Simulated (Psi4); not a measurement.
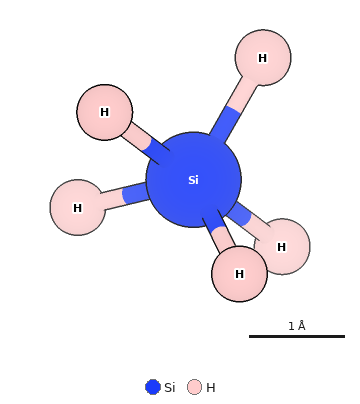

Figure 1. The input geometry (ball-and-stick view, seen at a tilt). Bond lengths as drawn: H–Si 1.49 to 1.64 Å.

# Run report: SiH$_{5}$ (charge −1), single-point calculation

System: SiH$_{5}$, charge −1, SMILES [H][Si-]([H])([H])([H])[H].
Method: CASSCF/def2-TZVPD, RHF (Psi4 1.11).

The geometry comes from this level: GFN2-xTB.

The input (input.inp):
```
memory 1600 mb

molecule mol {
  -1 1
  Si    -0.000240     0.000230     0.001470
  H     -0.019890    -0.007790     1.639910
  H      0.021790     0.007860    -1.642440
  H      1.490630     0.011850     0.019200
  H     -0.757550     1.285100    -0.002620
  H     -0.734730    -1.297250    -0.015520
  units angstrom
  symmetry c1
}

set basis def2-TZVPD
set reference rhf
set puream true
set scf_type df
set restricted_docc [7]
set active [6]
set mcscf_type df
set mcscf_maxiter 80
set mcscf_r_convergence 0.0001
set mcscf_e_convergence 1e-06
set nat_orbs true

energy('casscf')
print_variables()
```

Machine: 1 thread of AMD EPYC (Zen 3), 64 GiB of memory available, shared host.

Launched with:
```bash
psi4 input.inp input.out -n 1
```

The program's output:
```
Psi4 1.11 release

   => Loading Basis Set <=

    Name: DEF2-TZVPD
    Role: ORBITAL
    Keyword: BASIS

         ---------------------------------------------------------
                                   SCF
                              RHF Reference
                        1 Threads,   1525 MiB Core
         ---------------------------------------------------------

  ==> Geometry <==

    Molecular point group: c1
    Full point group: C1

    Geometry (in Angstrom), charge = -1, multiplicity = 1:

       Center              X                  Y                   Z               Mass
    ------------   -----------------  -----------------  -----------------  -----------------
         SI          -0.000044261692     0.000042124920     0.000269233186    27.976926534650
         H           -0.019694261692    -0.007977875080     1.638709233186     1.007825032230
         H            0.021985738308     0.007672124920    -1.643640766814     1.007825032230
         H            1.490825738308     0.011662124920     0.017999233186     1.007825032230
         H           -0.757354261692     1.284912124920    -0.003820766814     1.007825032230
         H           -0.734534261692    -1.297437875080    -0.016720766814     1.007825032230

  Running in c1 symmetry.

  Rotational constants: A =      2.50746  B =      1.91806  C =      1.91689 [cm^-1]
  Rotational constants: A =  75171.82605  B =  57501.97236  C =  57467.01053 [MHz]
  Nuclear repulsion =   26.139781458618401

  Charge       = -1
  Multiplicity = 1
  Electrons    = 20
  Nalpha       = 10
  Nbeta        = 10

  ==> Algorithm <==

  SCF Algorithm Type is DF.
  DIIS enabled.
  MOM disabled.
  Fractional occupation disabled.
  Guess Type is SAD.
  Energy threshold   = 1.00e-08
  Density threshold  = 1.00e-08
  Integral threshold = 1.00e-12

  ==> Primary Basis <==

  Basis Set: DEF2-TZVPD
    Blend: DEF2-TZVPD
    Number of shells: 40
    Number of basis functions: 88
    Number of Cartesian functions: 94
    Spherical Harmonics?: true
    Max angular momentum: 3

   => Loading Basis Set <=

    Name: (DEF2-TZVPD AUX)
    Role: JKFIT
    Keyword: DF_BASIS_SCF

  ==> Integral Setup <==

  DFHelper Memory: AOs need 0.015 GiB; user supplied 1.118 GiB.
  SCF_SUBTYPE=INCORE selected. In-core MEM_DF algorithm will be used.
  Using in-core AOs.

  ==> MemDFJK: Density-Fitted J/K Matrices <==

    J tasked:                   Yes
    K tasked:                   Yes
    wK tasked:                   No
    Memory [MiB]:              1144
    Algorithm:                 Core
    Schwarz Cutoff:           1E-12
    Mask sparsity (%):       0.0000
    Fitting Condition:        1E-10

   => Auxiliary Basis Set <=

  Basis Set: (DEF2-TZVPD AUX)
    Blend: DEF2-UNIVERSAL-JKFIT
    Number of shells: 68
    Number of basis functions: 218
    Number of Cartesian functions: 255
    Spherical Harmonics?: true
    Max angular momentum: 4

  Minimum eigenvalue in the overlap matrix is 2.5172232439E-04.
  Reciprocal condition number of the overlap matrix is 3.2779198328E-05.
    Using symmetric orthogonalization.

  ==> Pre-Iterations <==

  SCF Guess: Superposition of Atomic Densities via on-the-fly atomic UHF (no occupation information).

   -------------------------
    Irrep   Nso     Nmo
   -------------------------
     A         88      88
   -------------------------
    Total      88      88
   -------------------------

  ==> Iterations <==

                           Total Energy        Delta E     RMS |[F,P]|

   @DF-RHF iter SAD:  -291.32417385706577   -2.91324e+02   0.00000e+00
   @DF-RHF iter   1:  -291.72127816688419   -3.97104e-01   2.67817e-03 ADIIS/DIIS
   @DF-RHF iter   2:  -291.76434104670847   -4.30629e-02   9.10287e-04 ADIIS/DIIS
   @DF-RHF iter   3:  -291.76769954319377   -3.35850e-03   2.03409e-04 ADIIS/DIIS
   @DF-RHF iter   4:  -291.76822942493760   -5.29882e-04   3.18723e-05 DIIS
   @DF-RHF iter   5:  -291.76824308096536   -1.36560e-05   5.96713e-06 DIIS
   @DF-RHF iter   6:  -291.76824360679888   -5.25834e-07   1.12521e-06 DIIS
   @DF-RHF iter   7:  -291.76824363924669   -3.24478e-08   3.08938e-07 DIIS
   @DF-RHF iter   8:  -291.76824364291713   -3.67044e-09   7.31645e-08 DIIS
   @DF-RHF iter   9:  -291.76824364310204   -1.84912e-10   7.51024e-09 DIIS
  Energy and wave function converged.

  ==> Post-Iterations <==

    Orbital Energies [Eh]
    ---------------------

    Doubly Occupied:

       1A    -68.553239     2A     -5.895200     3A     -4.003191
       4A     -4.003185     5A     -4.001323     6A     -0.502282
       7A     -0.272820     8A     -0.272737     9A     -0.245161
      10A     -0.093506

    Virtual:

      11A      0.224151    12A      0.283915    13A      0.283945
      14A      0.304237    15A      0.304299    16A      0.315348
      17A      0.315374    18A      0.324898    19A      0.330758
      20A      0.410613    21A      0.449583    22A      0.449674
      23A      0.462774    24A      0.500071    25A      0.500095
      26A      0.503868    27A      0.507191    28A      0.509602
      29A      0.509651    30A      0.575491    31A      0.575739
      32A      0.582250    33A      0.610555    34A      0.610584
      35A      0.631693    36A      0.745275    37A      0.759139
      38A      0.759206    39A      0.771055    40A      0.771243
      41A      0.771568    42A      0.771687    43A      0.785810
      44A      0.814002    45A      0.913827    46A      1.049449
      47A      1.066971    48A      1.067175    49A      1.241701
      50A      1.426215    51A      1.463235    52A      1.463272
      53A      1.551626    54A      1.551756    55A      1.611165
      56A      1.611295    57A      1.612078    58A      1.612218
      59A      1.669644    60A      1.704120    61A      1.840371
      62A      1.975437    63A      1.975531    64A      1.990288
      65A      2.122121    66A      2.122519    67A      2.273089
      68A      2.273631    69A      2.412817    70A      2.494905
      71A      2.494932    72A      2.651886    73A      2.652958
      74A      2.653409    75A      2.828646    76A      2.938119
      77A      2.938605    78A      3.048364    79A      3.347684
      80A      3.367861    81A      3.489123    82A      3.543776
      83A      3.544271    84A      3.677148    85A      7.049642
      86A      7.117889    87A      7.118107    88A     11.780672

    Final Occupation by Irrep:
              A
    DOCC [    10 ]
    NA   [    10 ]
    NB   [    10 ]

  @DF-RHF Final Energy:  -291.76824364310204

   => Energetics <=

    Nuclear Repulsion Energy =             26.1397814586184012
    One-Electron Energy =                -460.1307587801920249
    Two-Electron Energy =                 142.2227336784715703
    Total Energy =                       -291.7682436431020392

Computation Completed

Properties will be evaluated at   0.000000,   0.000000,   0.000000 [a0]

Properties computed using the SCF density matrix

 Multipole Moments:

 ------------------------------------------------------------------------------------
     Multipole            Electronic (a.u.)      Nuclear  (a.u.)        Total (a.u.)
 ------------------------------------------------------------------------------------

 L = 1.  Multiply by 2.5417464519 to convert [e a0] to [Debye]
 Dipole X            :         -0.0023710            0.0011509           -0.0012201
 Dipole Y            :          0.0015082           -0.0010953            0.0004129
 Dipole Z            :          0.0209260           -0.0070006            0.0139253
 Magnitude           :                                                    0.0139848

 ------------------------------------------------------------------------------------

	total time  =          1 seconds =       0.02 minutes
  Constructing Basis Sets for MCSCF...

   => Loading Basis Set <=

    Name: (DEF2-TZVPD AUX)
    Role: JKFIT
    Keyword: DF_BASIS_SCF

         ---------------------------------------------------------
                Multi-Configurational Self-Consistent Field
                            (a 'D E T C I' module)

         ---------------------------------------------------------

   ==> Parameters <==

    EX LEVEL       =        6      H0 BLOCKSIZE  =     1000
    VAL EX LEVEL   =        0      H0 GUESS SIZE =     1000
    H0COUPLINGSIZE =        0      H0 COUPLING   =       NO
    MAXITER        =       12      NUM PRINT     =       20
    NUM ROOTS      =        1      ICORE         =        1
    PRINT LVL      =        1      FCI           =      YES
    R CONV         = 1.00e-07      MIXED         =      YES
    E CONV         = 1.00e-06      MIXED4        =      YES
    R4S            =       NO      REPL OTF      =       NO
    DIAG METHOD    =      SEM      FOLLOW ROOT   =        0
    PRECONDITIONER = DAVIDSON      UPDATE        = DAVIDSON
    S              =   0.0000      Ms0           =      YES
    GUESS VECTOR   =  H0BLOCK      OPENTYPE      =     NONE
    COLLAPSE SIZE  =        1      HD AVG        = EVANGELISTI
    MAX NUM VECS   =       13      REF SYM       =     AUTO
    IOPEN        =       NO

    EX ALLOW       =  1  1  1  1  1  1
    STATE AVERAGE  =  0(1.00)

   ==> CI Orbital and Space information <==

   ------------------------------------
               Space    Total     A
   ------------------------------------
                 Nso       88    88
                 Nmo       88    88
               Ndocc       10    10
               Nsocc        0     0
   ------------------------------------
               MCSCF Spaces
   ------------------------------------
         Frozen DOCC        0     0
     Restricted DOCC        7     7
              Active        6     6
     Restricted UOCC       75    75
         Frozen UOCC        0     0
   ------------------------------------

   ==> Setting up CI strings <==

    There are 20 alpha and 20 beta strings
    The CI space requires 400 (4.00E+02) determinants and 1 blocks

   ==> Setting up DF-MCSCF integrals <==

  DFHelper Memory: AOs need 0.015 GiB; user supplied 1.192 GiB.
  SCF_SUBTYPE=INCORE selected. In-core MEM_DF algorithm will be used.
  Using in-core AOs.

  ==> MemDFJK: Density-Fitted J/K Matrices <==

    J tasked:                   Yes
    K tasked:                   Yes
    wK tasked:                   No
    Memory [MiB]:              1220
    Algorithm:                 Core
    Schwarz Cutoff:           1E-12
    Mask sparsity (%):       0.0000
    Fitting Condition:        1E-10

   => Auxiliary Basis Set <=

  Basis Set: (DEF2-TZVPD AUX)
    Blend: DEF2-UNIVERSAL-JKFIT
    Number of shells: 68
    Number of basis functions: 218
    Number of Cartesian functions: 255
    Spherical Harmonics?: true
    Max angular momentum: 4

  DFHelper Memory: AOs need 0.015 GiB; user supplied 1.192 GiB.
  SCF_SUBTYPE=INCORE selected. In-core MEM_DF algorithm will be used.
  Using in-core AOs.

   ==> Starting DF-MCSCF iterations <==

           Iter         Total Energy       Delta E   Orb RMS    CI RMS  NCI NORB
   @DF-MCSCF  1:   -291.768357657837   -1.1401e-04  2.91e-05  4.43e-13    1    1  Initial CI
      Warning! Maxstep = 1.13, scaling to 0.50
   @DF-MCSCF  2:   -291.775019989761   -6.6623e-03  8.16e-04  2.24e-08    8    1  TS
   @DF-MCSCF  3:   -291.787003441273   -1.1983e-02  1.16e-03  7.34e-07    8    1  TS
   @DF-MCSCF  4:   -291.788808427224   -1.8050e-03  5.33e-04  7.57e-07    8    1  TS, DIIS
   @DF-MCSCF  5:   -291.789927532960   -1.1191e-03  3.37e-04  1.92e-07    9    1  TS, DIIS
   @DF-MCSCF  6:   -291.791317331095   -1.3898e-03  3.73e-04  2.50e-07    9    1  TS, DIIS
   @DF-MCSCF  7:   -291.791244646872    7.2684e-05  3.70e-04  1.71e-07    7    1  TS, DIIS
   @DF-MCSCF  8:   -291.791287964171   -4.3317e-05  3.65e-04  1.73e-07    8    1  TS, DIIS
   @DF-MCSCF  9:   -291.792647838768   -1.3599e-03  4.92e-04  2.11e-07    9    1  TS, DIIS
   @DF-MCSCF 10:   -291.792977081638   -3.2924e-04  5.41e-04  2.24e-07    8    1  TS, DIIS
   @DF-MCSCF 11:   -291.792787723948    1.8936e-04  4.08e-04  2.59e-07    9    1  TS, DIIS
   @DF-MCSCF 12:   -291.793419772172   -6.3205e-04  3.65e-04  1.36e-07    9    1  TS, DIIS
   @DF-MCSCF 13:   -291.794614511295   -1.1947e-03  4.02e-04  2.05e-07    9    1  TS, DIIS
   @DF-MCSCF 14:   -291.794534920836    7.9590e-05  3.97e-04  2.63e-07    7    1  TS, DIIS
   @DF-MCSCF 15:   -291.794171177535    3.6374e-04  3.66e-04  3.65e-07    8    1  TS, DIIS
   @DF-MCSCF 16:   -291.793626982486    5.4420e-04  3.21e-04  1.07e-07   10    1  TS, DIIS
   @DF-MCSCF 17:   -291.793749453442   -1.2247e-04  2.79e-04  1.15e-07    9    1  TS, DIIS
   @DF-MCSCF 18:   -291.793850642164   -1.0119e-04  2.38e-04  7.52e-08    9    1  TS, DIIS
   @DF-MCSCF 19:   -291.794091779000   -2.4114e-04  2.68e-04  9.04e-08    9    1  TS, DIIS
   @DF-MCSCF 20:   -291.794053596863    3.8182e-05  2.04e-04  1.93e-07    8    1  TS, DIIS
   @DF-MCSCF 21:   -291.794039413864    1.4183e-05  1.17e-04  1.34e-07    8    1  TS, DIIS
   @DF-MCSCF 22:   -291.794154242722   -1.1483e-04  1.02e-04  7.52e-08    8    1  TS, DIIS
   @DF-MCSCF 23:   -291.794190341114   -3.6098e-05  1.12e-04  7.54e-08    8    1  TS, DIIS
   @DF-MCSCF 24:   -291.794320181523   -1.2984e-04  1.48e-04  2.59e-08    9    1  TS, DIIS
   @DF-MCSCF 25:   -291.794317779406    2.4021e-06  1.37e-04  8.04e-08    7    1  TS, DIIS
   @DF-MCSCF 26:   -291.794314537241    3.2422e-06  1.42e-04  9.52e-08    7    1  TS, DIIS
   @DF-MCSCF 27:   -291.794228259140    8.6278e-05  1.32e-04  5.39e-08    8    1  TS, DIIS
   @DF-MCSCF 28:   -291.794192346472    3.5913e-05  1.26e-04  1.02e-07    7    1  TS, DIIS
   @DF-MCSCF 29:   -291.794146069018    4.6277e-05  1.17e-04  3.93e-08    8    1  TS, DIIS
   @DF-MCSCF 30:   -291.794123320446    2.2749e-05  1.12e-04  8.95e-08    7    1  TS, DIIS
   @DF-MCSCF 31:   -291.794116340699    6.9797e-06  1.11e-04  9.57e-08    6    1  TS, DIIS
   @DF-MCSCF 32:   -291.794166444589   -5.0104e-05  1.30e-04  4.59e-08    8    1  TS, DIIS
   @DF-MCSCF 33:   -291.794133584183    3.2860e-05  1.21e-04  1.05e-07    7    1  TS, DIIS
   @DF-MCSCF 34:   -291.794092908310    4.0676e-05  1.22e-04  9.68e-08    8    1  TS, DIIS
   @DF-MCSCF 35:   -291.794146721076   -5.3813e-05  1.32e-04  5.12e-08    8    1  TS, DIIS
   @DF-MCSCF 36:   -291.794059504486    8.7217e-05  1.08e-04  9.41e-08    8    1  TS, DIIS
   @DF-MCSCF 37:   -291.794038406204    2.1098e-05  8.34e-05  6.93e-08    9    1  TS, DIIS
   @DF-MCSCF 38:   -291.794017980601    2.0426e-05  6.16e-05  5.91e-08    8    1  TS, DIIS
   @DF-MCSCF 39:   -291.793998613634    1.9367e-05  3.19e-05  1.68e-08    9    1  TS, DIIS
   @DF-MCSCF 40:   -291.794000641021   -2.0274e-06  2.92e-05  1.35e-08    8    1  TS, DIIS
   @DF-MCSCF 41:   -291.794002048918   -1.4079e-06  2.25e-05  1.56e-08    8    1  TS, DIIS
   @DF-MCSCF 42:   -291.794005150055   -3.1011e-06  2.40e-05  1.01e-08    8    1  TS, DIIS
   @DF-MCSCF 43:   -291.793999998835    5.1512e-06  2.24e-05  1.25e-08    8    1  TS, DIIS
   @DF-MCSCF 44:   -291.793999547428    4.5141e-07  2.14e-05  1.42e-08    7    1  TS, DIIS

          @DF-MCSCF has converged!

   @DF-MCSCF Final Energy: -291.793999547428086

   Computing CI Natural Orbitals

   ==> Starting CI iterations <==

    H0 Block Eigenvalue = -291.79399955

    Simultaneous Expansion Method (Block Davidson Method)
    Using 1 initial trial vectors

     Iter   Root       Total Energy       Delta E      C RMS

   @CI  0:     0   -291.793999547428   -6.2541E+00   4.7126E-13
    Warning: Norm of correction (root 0) is < 1.0E-13
   @CI  1:     0   -291.793999547428   0.0000E+00   1.5344E-13 c

   ==> Energetics <==

    SCF energy =         -291.768243643102039
    Total MCSCF energy = -291.793999547428086

   ==> MCSCF root 0 information <==

    MCSCF Root 0 energy =  -291.793999547428086

   Active Space Natural occupation numbers:

         A   1.995800         A   1.994832         A   1.974128
         A   0.017405         A   0.009426         A   0.008410

   The 20 most important determinants:

    *   1   -0.991181  (    0,    0)  8AX 9AX 10AX
    *   2    0.090703  (    1,    1)  8AX 9AX 11AX
    *   3    0.048760  (    4,    4)  8AX 9AX 12AX
    *   4    0.036109  (   12,   12)  9AX 10AX 13AX
    *   5    0.028051  (    4,   10)  8AX 9AX 12AA 13AB
    *   6    0.028051  (   10,    4)  8AX 9AX 12AB 13AA
    *   7    0.025619  (   11,   11)  8AX 10AX 13AX
    *   8    0.021382  (    5,    5)  8AX 10AX 12AX
    *   9   -0.021359  (    5,   11)  8AX 10AX 12AA 13AB
    *  10   -0.021359  (   11,    5)  8AX 10AX 12AB 13AA
    *  11    0.018985  (   10,   10)  8AX 9AX 13AX
    *  12   -0.015386  (    6,   12)  9AX 10AX 12AA 13AB
    *  13   -0.015386  (   12,    6)  9AX 10AX 12AB 13AA
    *  14    0.010855  (    2,   11)  8AX 10AX 11AA 13AB
    *  15    0.010855  (   11,    2)  8AX 10AX 11AB 13AA
    *  16    0.010262  (    6,    6)  9AX 10AX 12AX
    *  17   -0.008239  (    2,    5)  8AX 10AX 11AA 12AB
    *  18   -0.008239  (    5,    2)  8AX 10AX 11AB 12AA
    *  19   -0.006918  (    1,   10)  8AX 9AX 11AA 13AB
    *  20   -0.006918  (   10,    1)  8AX 9AX 11AB 13AA

Properties will be evaluated at   0.000000,   0.000000,   0.000000 [a0]

Properties computed using the CASSCF density matrix

 Multipole Moments:

 ------------------------------------------------------------------------------------
     Multipole            Electronic (a.u.)      Nuclear  (a.u.)        Total (a.u.)
 ------------------------------------------------------------------------------------

 L = 1.  Multiply by 2.5417464519 to convert [e a0] to [Debye]
 Dipole X            :         -0.0280211            0.0011509           -0.0268702
 Dipole Y            :         -0.0434423           -0.0010953           -0.0445376
 Dipole Z            :          0.0227121           -0.0070006            0.0157115
 Magnitude           :                                                    0.0543365

 ------------------------------------------------------------------------------------

  Variable Map:
  ----------------------------------------------------------------------------
  "CI CORRELATION ENERGY"        =>      -0.025755904326
  "CI ROOT 0 CORRELATION ENERGY" =>      -0.025755904326
  "CI ROOT 0 TOTAL ENERGY"       =>    -291.793999547428
  "CI TOTAL ENERGY"              =>    -291.793999547428
  "CURRENT CORRELATION ENERGY"   =>      -0.025755904326
  "CURRENT ENERGY"               =>    -291.793999547428
  "CURRENT REFERENCE ENERGY"     =>    -291.768243643102
  "DD SOLVATION ENERGY"          =>       0.000000000000
  "DETCI AVG DVEC NORM"          =>       0.000000000000
  "FCI CORRELATION ENERGY"       =>      -0.025755904326
  "FCI TOTAL ENERGY"             =>    -291.793999547428
  "HF KINETIC ENERGY"            =>     291.841566086098
  "HF POTENTIAL ENERGY"          =>    -583.609809729200
  "HF TOTAL ENERGY"              =>    -291.768243643102
  "HF VIRIAL RATIO"              =>       1.999748759425
  "MCSCF TOTAL ENERGY"           =>    -291.793999547428
  "NUCLEAR REPULSION ENERGY"     =>      26.139781458618
  "ONE-ELECTRON ENERGY"          =>    -460.130758780192
  "PCM POLARIZATION ENERGY"      =>       0.000000000000
  "PE ENERGY"                    =>       0.000000000000
  "SCF ITERATION ENERGY"         =>    -291.768243643102
  "SCF ITERATIONS"               =>       9.000000000000
  "SCF TOTAL ENERGY"             =>    -291.768243643102
  "TWO-ELECTRON ENERGY"          =>     142.222733678472

  Array Variable Map:
  ----------------------------------------------------------------------------
  "CASSCF DIPOLE"                =>      -0.026870231570 ... 0.015711456354 1 by 3
  "CURRENT DIPOLE"               =>      -0.001220061211 ... 0.013925340018 1 by 3
  "SCF DIPOLE"                   =>      -0.001220061211 ... 0.013925340018 1 by 3
  "SCF TOTAL ENERGIES"           =>    -291.324173857066 ... -291.768243643102 1 by 10

    Psi4 run time: 0:00:06.79
```

Key numbers:

| quantity | value |
| --- | --- |
| outcome | converged |
| total energy | −291.794000 hartree |
| SCF energy | −291.768244 hartree |
| CASSCF energy | −291.794000 hartree |
| correlation energy | −0.025756 hartree |
| basis functions | 88 |
| wall time | 8.4 s |
| peak memory | 0.23 GiB |

The record of the run, not the program, notes: active space taken by orbital order; may be a local solution.
